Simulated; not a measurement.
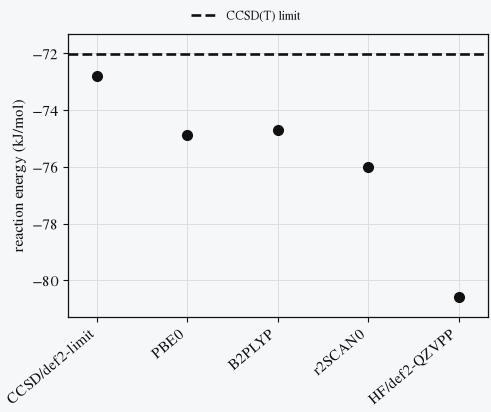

Electronic reaction energy of CH₄OSn ([CH3][Sn][OH]) [singlet] + CH₄ClISi (C[SiH](Cl)I) → SnHOCl ([OH][Sn][Cl]) [singlet] + C₂H₇ISi (C[SiH](C)I) (SMILES in brackets) at several levels (functionals in def2-TZVPP unless a basis is named), isolated molecules at PBE0-D4 triple-zeta geometries, minima by their frequencies, no zero-point or thermal terms. The line is frozen-core CCSD(T) at the basis limit (MP2 extrapolated from triple and quadruple zeta, plus CCSD(T) less MP2 in a smaller set). B2PLYP holds a correlation term that converges slowly with the basis, so part of the distance to the limit is basis error. No dispersion term is added to B2PLYP. Core potentials past Kr. The limit lies 4.3 kJ/mol from CCSD(T)/def2-TZVPP, so the line itself is uncertain by a part of that.

Q: What range do the values span, the line included?

A: From −80.6 kJ/mol (HF/def2-QZVPP) to −72.0 kJ/mol (CCSD(T) limit).

Q: Give the values.

A:
| level | kJ/mol | less CCSD(T) limit |
| --- | --- | --- |
| CCSD/def2-limit | −72.8 | −0.8 |
| PBE0 | −74.9 | −2.9 |
| B2PLYP | −74.7 | −2.7 |
| r2SCAN0 | −76.0 | −4.0 |
| HF/def2-QZVPP | −80.6 | −8.6 |
| CCSD(T) limit | −72.0 | 0.0 |

Known limits of this run: outer-core shells are correlated without core-valence functions, which makes the correlated values less sure; spin-orbit coupling is left out, and with Sn and I it can shift these values.
